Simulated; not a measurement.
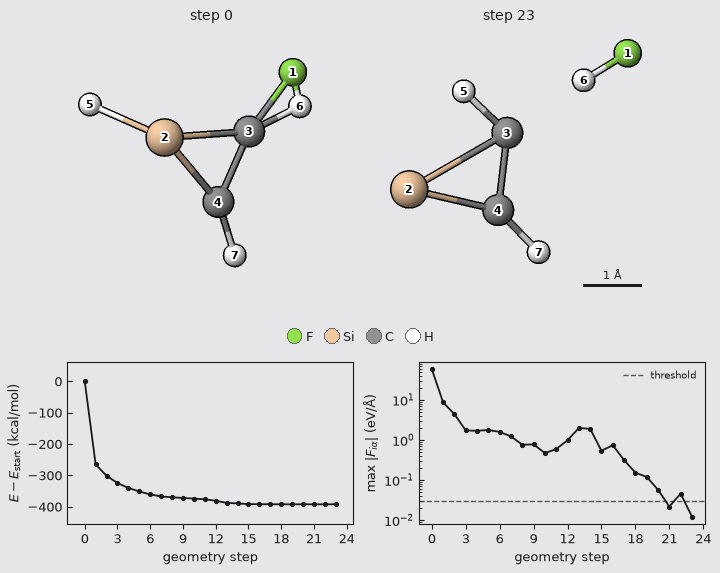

First and last geometry of a relaxation of C₂H₃FSi, with the history of the run. Style: ball-and-stick. Shown at a tilt.



All numbers below come from an electronic-structure code, RKS PBE-D4/def2-SVP. Settings: force threshold 0.03 eV/Å; at most 250 steps.

**What do the curves and the structures tell?**

It converged. Over 23 geometry steps the energy falls by 392.0 kcal/mol. Largest force component: 59 eV/Å at the start, 0.012 eV/Å at the end. The forces were under the threshold at step 21 (counted from 0), but the run went on from there. The largest move after the best rigid fit is that of H5, 1.37 Å. Largest moves by element: H 1.37 Å, Si 1.29 Å, F 0.84 Å, C 0.70 Å. Among the contacts that change: C3–H5 2.898 → 1.140 Å, F1–C3 1.350 → 2.699 Å, C3–H6 1.084 → 1.732 Å, Si2–H5 1.472 → 2.000 Å. New bonds form, among them: C3–H5 (2.90 → 1.14 Å). Bonds break, among them: C3–H6 (1.08 → 1.73 Å), F1–C3 (1.35 → 2.70 Å), Si2–H5 (1.47 → 2.00 Å). Among the angles between lasting bonds that change: Si2–C4–C3 67.8° → 84.2°, Si2–C3–C4 67.8° → 56.6°, Si2–C4–H7 158.3° → 149.4°. Cost: 23 s on 2 threads of Arm Neoverse V2, with other jobs on the host.
